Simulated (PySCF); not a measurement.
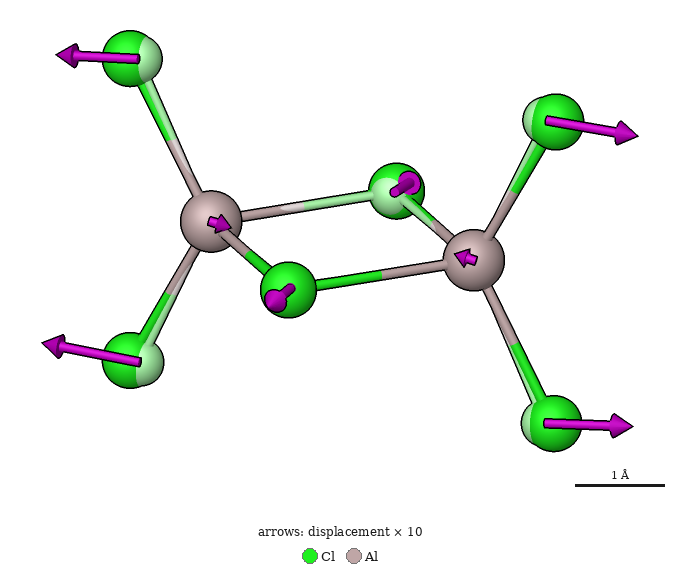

A relaxation of Al$_{2}$Cl$_{6}$. The starting structure is drawn faded, the final one solid; purple arrows show the displacements, 10 times their true length. The two geometries are superimposed by the best rigid fit.

The picture is a ball-and-stick view, seen at a tilt.

The start comes from GFN2-xTB.

Computed with PBE0-D3(BJ)/def2-SVP geometry optimisation, gas phase in PySCF 2.14.0, density-fitted response routines. 

> Atoms of which element are displaced furthest, and by how much?

Chlorine: up to 0.12 Å, against 0.03 Å for aluminium.

> What happened in the run?

After 7 geometry steps the energy has fallen by 23.7 kJ/mol. Largest force component: 1.2 eV/Å at the start, 0.015 eV/Å at the end. The largest move after the best rigid fit is that of a Cl atom, 0.12 Å. Largest moves by element: Cl 0.12 Å, Al 0.03 Å. Among the contacts that change: Al–Cl 2.027 → 2.081 Å, Al–Cl 2.248 → 2.276 Å. Among the angles between lasting bonds that change: Cl–Al–Cl 130.6° → 123.6°, Al–Cl–Al 92.6° → 89.1°, Cl–Al–Cl 87.4° → 90.9°.

The PBE0-D3(BJ)/def2-SVP geometry optimisation behind this (8 atoms in its input) took 2.2 min of wall time on one thread (processor not recorded).
